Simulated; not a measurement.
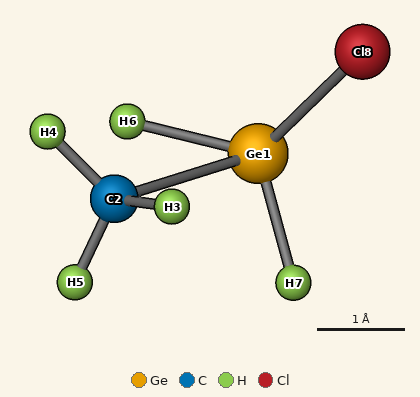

**Figure 1.** The structure as given in the input (ball-and-stick view, seen at a tilt; atoms are numbered from 1 in the order of the input). Sticks mark near contacts.

# Molecular dynamics of CH₅ClGe (part 1 of 3)

CH₅ClGe, computed with RKS PBE/def2-SVP.

It belongs to a series of runs on one base structure; here: dynamics from the highest image of the converged band. Figures and captions count atoms from 1; the log counts them from 0 in places.

## Input file
```yaml
crystal:
  periodic: [false, false, false]
  atoms:
    - { symbol: Ge, position_ang: [0.343922, 0.067149, -0.472366] }
    - { symbol: C, position_ang: [1.028154, 0.004396, 1.738601] }
    - { symbol: H, position_ang: [0.081768, -0.390135, 2.15341] }
    - { symbol: H, position_ang: [1.860868, -0.68061, 1.984322] }
    - { symbol: H, position_ang: [1.241035, 1.038095, 2.065839] }
    - { symbol: H, position_ang: [1.758117, -0.106016, 0.141979] }
    - { symbol: H, position_ang: [-0.524469, 1.268948, -0.019814] }
    - { symbol: Cl, position_ang: [-0.892494, -1.748525, -0.333872] }
basis:
  gaussian: { orbitals: def2-SVP }
hamiltonian:
  xc: pbe
md:
  timestep: 0.5
  n_steps: 200
  ensemble: nve
  temperature: 300.0
  initial_velocities: maxwell_boltzmann
  seed: 5005
```

Run on 2 threads of Intel Xeon (Granite Rapids), 32 GiB of memory available, shared host.

Launched with:
```bash
dft run input.yaml --threads 2 --pin off --max-ram 3072MiB --backend cpu --events-out ev --progress --plain --runs-dir out
```

## Log
```
Engine: dft, x86_64-unknown-linux-gnu
Functional definition: PBE
  parameter kappa = 0.804
  parameter beta = 0.06672455060314922
  exchange = pbe_x(kappa = kappa, mu = beta*pi^2/3)
  correlation = pbe_c(beta = beta)
994 factors; their error is unknown
mean field evaluation 1: about -70120.6733 eV, gradient 6.2e1 eV
mean field evaluation 2: about -70087.3502 eV, gradient 1.1e2 eV
mean field evaluation 4: about -70130.0785 eV, gradient 1.4e1 eV
mean field evaluation 8: about -70130.8888 eV, gradient 2.5e-1 eV
mean field evaluation 16: about -70130.8325 eV, gradient 2.5e-4 eV
mean field -70130.83245719 eV, -2577.2605564161 hartree, gradient 3.7e-5 eV, S^2 0.000000; 0 other end points of the search recorded, 0 dependent functions left out
the calculation of the forces begins
reference -70130.83248813 eV, -2577.2605575531 hartree; 30, 30 occupied and 59, 59 virtual orbitals, 994 factors
md step     0: t =     0.00 fs  T =   300.0 K  F+E_penalty+E_count = -70130.83245719 eV  E_kin = 0.232668 eV  conserved = -70130.59978919 eV  (26 SCF iters)
these checks for a lower state are left out or cut short: starts, cluster_reference, orbital_swaps, neighbouring_geometries, increment
994 factors; their error is unknown
mean field -70130.82550625 eV, -2577.2603009739 hartree, gradient 8.6e-6 eV, S^2 0.000000; 0 other end points of the search recorded, 0 dependent functions left out
the calculation of the forces begins
reference -70130.82553719 eV, -2577.2603021109 hartree; 30, 30 occupied and 59, 59 virtual orbitals, 994 factors
md step     1: t =     0.50 fs  T =   291.1 K  F+E_penalty+E_count = -70130.82550625 eV  E_kin = 0.225800 eV  conserved = -70130.59970669 eV  (29 SCF iters)
[... from here on the SCF iterations and repeated set-up lines of each step are left out, up to the last step ...]
md step     2: t =     1.00 fs  T =   266.2 K  F+E_penalty+E_count = -70130.80590637 eV  E_kin = 0.206490 eV  conserved = -70130.59941666 eV  (29 SCF iters)
md step     3: t =     1.50 fs  T =   231.2 K  F+E_penalty+E_count = -70130.77832822 eV  E_kin = 0.179336 eV  conserved = -70130.59899184 eV  (29 SCF iters)
md step     4: t =     2.00 fs  T =   194.7 K  F+E_penalty+E_count = -70130.74951598 eV  E_kin = 0.150965 eV  conserved = -70130.59855145 eV  (29 SCF iters)
md step     5: t =     2.50 fs  T =   165.3 K  F+E_penalty+E_count = -70130.72641452 eV  E_kin = 0.128191 eV  conserved = -70130.59822375 eV  (29 SCF iters)
md step     6: t =     3.00 fs  T =   149.7 K  F+E_penalty+E_count = -70130.71418399 eV  E_kin = 0.116087 eV  conserved = -70130.59809736 eV  (28 SCF iters)
md step     7: t =     3.50 fs  T =   150.4 K  F+E_penalty+E_count = -70130.71483388 eV  E_kin = 0.116646 eV  conserved = -70130.59818792 eV  (28 SCF iters)
md step     8: t =     4.00 fs  T =   165.7 K  F+E_penalty+E_count = -70130.72696757 eV  E_kin = 0.128526 eV  conserved = -70130.59844167 eV  (28 SCF iters)
md step     9: t =     4.50 fs  T =   190.6 K  F+E_penalty+E_count = -70130.74661192 eV  E_kin = 0.147848 eV  conserved = -70130.59876344 eV  (28 SCF iters)
md step    10: t =     5.00 fs  T =   218.7 K  F+E_penalty+E_count = -70130.76869775 eV  E_kin = 0.169645 eV  conserved = -70130.59905278 eV  (29 SCF iters)
md step    11: t =     5.50 fs  T =   244.2 K  F+E_penalty+E_count = -70130.78863643 eV  E_kin = 0.189404 eV  conserved = -70130.59923208 eV  (29 SCF iters)
md step    12: t =     6.00 fs  T =   263.4 K  F+E_penalty+E_count = -70130.80355644 eV  E_kin = 0.204296 eV  conserved = -70130.59926014 eV  (28 SCF iters)
md step    13: t =     6.50 fs  T =   275.7 K  F+E_penalty+E_count = -70130.81295237 eV  E_kin = 0.213812 eV  conserved = -70130.59913999 eV  (29 SCF iters)
md step    14: t =     7.00 fs  T =   283.3 K  F+E_penalty+E_count = -70130.81863049 eV  E_kin = 0.219712 eV  conserved = -70130.59891850 eV  (29 SCF iters)
md step    15: t =     7.50 fs  T =   290.5 K  F+E_penalty+E_count = -70130.82397515 eV  E_kin = 0.225302 eV  conserved = -70130.59867297 eV  (28 SCF iters)
md step    16: t =     8.00 fs  T =   302.1 K  F+E_penalty+E_count = -70130.83274797 eV  E_kin = 0.234262 eV  conserved = -70130.59848565 eV  (27 SCF iters)
md step    17: t =     8.50 fs  T =   321.6 K  F+E_penalty+E_count = -70130.84782580 eV  E_kin = 0.249415 eV  conserved = -70130.59841121 eV  (28 SCF iters)
md step    18: t =     9.00 fs  T =   350.6 K  F+E_penalty+E_count = -70130.87036716 eV  E_kin = 0.271912 eV  conserved = -70130.59845487 eV  (27 SCF iters)
md step    19: t =     9.50 fs  T =   388.3 K  F+E_penalty+E_count = -70130.89973907 eV  E_kin = 0.301165 eV  conserved = -70130.59857439 eV  (28 SCF iters)
md step    20: t =    10.00 fs  T =   432.6 K  F+E_penalty+E_count = -70130.93418800 eV  E_kin = 0.335492 eV  conserved = -70130.59869637 eV  (29 SCF iters)
md step    21: t =    10.50 fs  T =   481.2 K  F+E_penalty+E_count = -70130.97194676 eV  E_kin = 0.373194 eV  conserved = -70130.59875283 eV  (29 SCF iters)
md step    22: t =    11.00 fs  T =   533.3 K  F+E_penalty+E_count = -70131.01230684 eV  E_kin = 0.413606 eV  conserved = -70130.59870037 eV  (29 SCF iters)
md step    23: t =    11.50 fs  T =   590.2 K  F+E_penalty+E_count = -70131.05629573 eV  E_kin = 0.457761 eV  conserved = -70130.59853474 eV  (29 SCF iters)
md step    24: t =    12.00 fs  T =   655.6 K  F+E_penalty+E_count = -70131.10671805 eV  E_kin = 0.508420 eV  conserved = -70130.59829824 eV  (29 SCF iters)
md step    25: t =    12.50 fs  T =   734.2 K  F+E_penalty+E_count = -70131.16747618 eV  E_kin = 0.569405 eV  conserved = -70130.59807116 eV  (29 SCF iters)
md step    26: t =    13.00 fs  T =   830.8 K  F+E_penalty+E_count = -70131.24231047 eV  E_kin = 0.644365 eV  conserved = -70130.59794503 eV  (29 SCF iters)
md step    27: t =    13.50 fs  T =   948.2 K  F+E_penalty+E_count = -70131.33337637 eV  E_kin = 0.735391 eV  conserved = -70130.59798573 eV  (29 SCF iters)
md step    28: t =    14.00 fs  T =  1085.7 K  F+E_penalty+E_count = -70131.44024251 eV  E_kin = 0.842043 eV  conserved = -70130.59819981 eV  (29 SCF iters)
md step    29: t =    14.50 fs  T =  1239.4 K  F+E_penalty+E_count = -70131.55977880 eV  E_kin = 0.961246 eV  conserved = -70130.59853296 eV  (28 SCF iters)
md step    30: t =    15.00 fs  T =  1402.9 K  F+E_penalty+E_count = -70131.68696931 eV  E_kin = 1.088067 eV  conserved = -70130.59890207 eV  (28 SCF iters)
md step    31: t =    15.50 fs  T =  1569.2 K  F+E_penalty+E_count = -70131.81622788 eV  E_kin = 1.217003 eV  conserved = -70130.59922491 eV  (28 SCF iters)
md step    32: t =    16.00 fs  T =  1732.0 K  F+E_penalty+E_count = -70131.94268288 eV  E_kin = 1.343232 eV  conserved = -70130.59945061 eV  (28 SCF iters)
md step    33: t =    16.50 fs  T =  1887.0 K  F+E_penalty+E_count = -70132.06302451 eV  E_kin = 1.463464 eV  conserved = -70130.59956055 eV  (28 SCF iters)
md step    34: t =    17.00 fs  T =  2032.4 K  F+E_penalty+E_count = -70132.17581847 eV  E_kin = 1.576248 eV  conserved = -70130.59957027 eV  (26 SCF iters)
md step    35: t =    17.50 fs  T =  2168.4 K  F+E_penalty+E_count = -70132.28126772 eV  E_kin = 1.681738 eV  conserved = -70130.59953004 eV  (26 SCF iters)
md step    36: t =    18.00 fs  T =  2296.3 K  F+E_penalty+E_count = -70132.38045093 eV  E_kin = 1.780942 eV  conserved = -70130.59950896 eV  (26 SCF iters)
md step    37: t =    18.50 fs  T =  2417.2 K  F+E_penalty+E_count = -70132.47424396 eV  E_kin = 1.874669 eV  conserved = -70130.59957539 eV  (26 SCF iters)
md step    38: t =    19.00 fs  T =  2530.4 K  F+E_penalty+E_count = -70132.56223854 eV  E_kin = 1.962466 eV  conserved = -70130.59977302 eV  (26 SCF iters)
md step    39: t =    19.50 fs  T =  2632.9 K  F+E_penalty+E_count = -70132.64205588 eV  E_kin = 2.041961 eV  conserved = -70130.60009466 eV  (26 SCF iters)
md step    40: t =    20.00 fs  T =  2719.3 K  F+E_penalty+E_count = -70132.70942457 eV  E_kin = 2.108945 eV  conserved = -70130.60047977 eV  (27 SCF iters)
md step    41: t =    20.50 fs  T =  2782.8 K  F+E_penalty+E_count = -70132.75907701 eV  E_kin = 2.158243 eV  conserved = -70130.60083402 eV  (27 SCF iters)
md step    42: t =    21.00 fs  T =  2817.4 K  F+E_penalty+E_count = -70132.78615110 eV  E_kin = 2.185084 eV  conserved = -70130.60106749 eV  (27 SCF iters)
md step    43: t =    21.50 fs  T =  2819.2 K  F+E_penalty+E_count = -70132.78754450 eV  E_kin = 2.186421 eV  conserved = -70130.60112359 eV  (27 SCF iters)
md step    44: t =    22.00 fs  T =  2787.4 K  F+E_penalty+E_count = -70132.76280854 eV  E_kin = 2.161823 eV  conserved = -70130.60098564 eV  (27 SCF iters)
md step    45: t =    22.50 fs  T =  2725.4 K  F+E_penalty+E_count = -70132.71440931 eV  E_kin = 2.113726 eV  conserved = -70130.60068290 eV  (27 SCF iters)
md step    46: t =    23.00 fs  T =  2639.4 K  F+E_penalty+E_count = -70132.64727511 eV  E_kin = 2.046988 eV  conserved = -70130.60028694 eV  (27 SCF iters)
md step    47: t =    23.50 fs  T =  2537.3 K  F+E_penalty+E_count = -70132.56770444 eV  E_kin = 1.967810 eV  conserved = -70130.59989435 eV  (28 SCF iters)
md step    48: t =    24.00 fs  T =  2427.0 K  F+E_penalty+E_count = -70132.48188589 eV  E_kin = 1.882289 eV  conserved = -70130.59959642 eV  (27 SCF iters)
md step    49: t =    24.50 fs  T =  2314.5 K  F+E_penalty+E_count = -70132.39448221 eV  E_kin = 1.795033 eV  conserved = -70130.59944966 eV  (27 SCF iters)
md step    50: t =    25.00 fs  T =  2202.7 K  F+E_penalty+E_count = -70132.30779308 eV  E_kin = 1.708344 eV  conserved = -70130.59944879 eV  (28 SCF iters)
md step    51: t =    25.50 fs  T =  2091.8 K  F+E_penalty+E_count = -70132.22184999 eV  E_kin = 1.622318 eV  conserved = -70130.59953225 eV  (27 SCF iters)
md step    52: t =    26.00 fs  T =  1980.2 K  F+E_penalty+E_count = -70132.13535528 eV  E_kin = 1.535739 eV  conserved = -70130.59961585 eV  (27 SCF iters)
md step    53: t =    26.50 fs  T =  1866.2 K  F+E_penalty+E_count = -70132.04698619 eV  E_kin = 1.447360 eV  conserved = -70130.59962621 eV  (27 SCF iters)
md step    54: t =    27.00 fs  T =  1749.7 K  F+E_penalty+E_count = -70131.95653952 eV  E_kin = 1.357013 eV  conserved = -70130.59952618 eV  (28 SCF iters)
md step    55: t =    27.50 fs  T =  1632.7 K  F+E_penalty+E_count = -70131.86556535 eV  E_kin = 1.266253 eV  conserved = -70130.59931227 eV  (27 SCF iters)
md step    56: t =    28.00 fs  T =  1519.4 K  F+E_penalty+E_count = -70131.77741891 eV  E_kin = 1.178402 eV  conserved = -70130.59901645 eV  (28 SCF iters)
md step    57: t =    28.50 fs  T =  1415.8 K  F+E_penalty+E_count = -70131.69675908 eV  E_kin = 1.098062 eV  conserved = -70130.59869687 eV  (27 SCF iters)
md step    58: t =    29.00 fs  T =  1328.3 K  F+E_penalty+E_count = -70131.62862999 eV  E_kin = 1.030206 eV  conserved = -70130.59842440 eV  (29 SCF iters)
md step    59: t =    29.50 fs  T =  1262.4 K  F+E_penalty+E_count = -70131.57734788 eV  E_kin = 0.979085 eV  conserved = -70130.59826257 eV  (28 SCF iters)
md step    60: t =    30.00 fs  T =  1221.4 K  F+E_penalty+E_count = -70131.54551516 eV  E_kin = 0.947269 eV  conserved = -70130.59824580 eV  (27 SCF iters)
md step    61: t =    30.50 fs  T =  1205.7 K  F+E_penalty+E_count = -70131.53349318 eV  E_kin = 0.935126 eV  conserved = -70130.59836697 eV  (28 SCF iters)
md step    62: t =    31.00 fs  T =  1213.2 K  F+E_penalty+E_count = -70131.53951122 eV  E_kin = 0.940927 eV  conserved = -70130.59858443 eV  (28 SCF iters)
md step    63: t =    31.50 fs  T =  1239.7 K  F+E_penalty+E_count = -70131.56031763 eV  E_kin = 0.961475 eV  conserved = -70130.59884251 eV  (27 SCF iters)
md step    64: t =    32.00 fs  T =  1280.3 K  F+E_penalty+E_count = -70131.59207656 eV  E_kin = 0.992985 eV  conserved = -70130.59909107 eV  (28 SCF iters)
md step    65: t =    32.50 fs  T =  1330.5 K  F+E_penalty+E_count = -70131.63119100 eV  E_kin = 1.031892 eV  conserved = -70130.59929872 eV  (27 SCF iters)
md step    66: t =    33.00 fs  T =  1386.6 K  F+E_penalty+E_count = -70131.67482762 eV  E_kin = 1.075370 eV  conserved = -70130.59945803 eV  (27 SCF iters)
md step    67: t =    33.50 fs  T =  1446.0 K  F+E_penalty+E_count = -70131.72105236 eV  E_kin = 1.121468 eV  conserved = -70130.59958397 eV  (27 SCF iters)
md step    68: t =    34.00 fs  T =  1507.2 K  F+E_penalty+E_count = -70131.76860852 eV  E_kin = 1.168906 eV  conserved = -70130.59970264 eV  (27 SCF iters)
md step    69: t =    34.50 fs  T =  1568.8 K  F+E_penalty+E_count = -70131.81650801 eV  E_kin = 1.216681 eV  conserved = -70130.59982654 eV  (27 SCF iters)
md step    70: t =    35.00 fs  T =  1629.6 K  F+E_penalty+E_count = -70131.86377548 eV  E_kin = 1.263841 eV  conserved = -70130.59993406 eV  (27 SCF iters)
md step    71: t =    35.50 fs  T =  1688.7 K  F+E_penalty+E_count = -70131.90967217 eV  E_kin = 1.309701 eV  conserved = -70130.59997096 eV  (27 SCF iters)
md step    72: t =    36.00 fs  T =  1746.4 K  F+E_penalty+E_count = -70131.95436246 eV  E_kin = 1.354466 eV  conserved = -70130.59989607 eV  (26 SCF iters)
md step    73: t =    36.50 fs  T =  1804.7 K  F+E_penalty+E_count = -70131.99937820 eV  E_kin = 1.399633 eV  conserved = -70130.59974538 eV  (26 SCF iters)
md step    74: t =    37.00 fs  T =  1866.2 K  F+E_penalty+E_count = -70132.04702774 eV  E_kin = 1.447379 eV  conserved = -70130.59964828 eV  (27 SCF iters)
md step    75: t =    37.50 fs  T =  1932.6 K  F+E_penalty+E_count = -70132.09859408 eV  E_kin = 1.498847 eV  conserved = -70130.59974704 eV  (27 SCF iters)
md step    76: t =    38.00 fs  T =  2001.6 K  F+E_penalty+E_count = -70132.15241147 eV  E_kin = 1.552331 eV  conserved = -70130.60008024 eV  (27 SCF iters)
md step    77: t =    38.50 fs  T =  2066.7 K  F+E_penalty+E_count = -70132.20340220 eV  E_kin = 1.602863 eV  conserved = -70130.60053896 eV  (27 SCF iters)
md step    78: t =    39.00 fs  T =  2119.4 K  F+E_penalty+E_count = -70132.24467881 eV  E_kin = 1.643743 eV  conserved = -70130.60093555 eV  (27 SCF iters)
md step    79: t =    39.50 fs  T =  2152.1 K  F+E_penalty+E_count = -70132.27020225 eV  E_kin = 1.669069 eV  conserved = -70130.60113310 eV  (27 SCF iters)
md step    80: t =    40.00 fs  T =  2160.5 K  F+E_penalty+E_count = -70132.27673319 eV  E_kin = 1.675618 eV  conserved = -70130.60111473 eV  (26 SCF iters)
md step    81: t =    40.50 fs  T =  2144.4 K  F+E_penalty+E_count = -70132.26409967 eV  E_kin = 1.663141 eV  conserved = -70130.60095862 eV  (27 SCF iters)
md step    82: t =    41.00 fs  T =  2106.0 K  F+E_penalty+E_count = -70132.23411525 eV  E_kin = 1.633354 eV  conserved = -70130.60076088 eV  (27 SCF iters)
md step    83: t =    41.50 fs  T =  2048.4 K  F+E_penalty+E_count = -70132.18922943 eV  E_kin = 1.588653 eV  conserved = -70130.60057665 eV  (27 SCF iters)
md step    84: t =    42.00 fs  T =  1974.5 K  F+E_penalty+E_count = -70132.13177493 eV  E_kin = 1.531371 eV  conserved = -70130.60040403 eV  (27 SCF iters)
md step    85: t =    42.50 fs  T =  1887.4 K  F+E_penalty+E_count = -70132.06402137 eV  E_kin = 1.463813 eV  conserved = -70130.60020850 eV  (27 SCF iters)
md step    86: t =    43.00 fs  T =  1790.7 K  F+E_penalty+E_count = -70131.98873482 eV  E_kin = 1.388785 eV  conserved = -70130.59994941 eV  (27 SCF iters)
md step    87: t =    43.50 fs  T =  1689.4 K  F+E_penalty+E_count = -70131.90980191 eV  E_kin = 1.310195 eV  conserved = -70130.59960727 eV  (27 SCF iters)
md step    88: t =    44.00 fs  T =  1590.2 K  F+E_penalty+E_count = -70131.83250191 eV  E_kin = 1.233301 eV  conserved = -70130.59920085 eV  (27 SCF iters)
md step    89: t =    44.50 fs  T =  1501.3 K  F+E_penalty+E_count = -70131.76314878 eV  E_kin = 1.164352 eV  conserved = -70130.59879698 eV  (27 SCF iters)
```

The PBE/def2-SVP dynamics run behind this (8 atoms in its input) took 2.2 min (wall time) on 2 threads of Intel Xeon 6975P-C (Granite Rapids). The machine was shared, so the time is rough. The program was a development build.
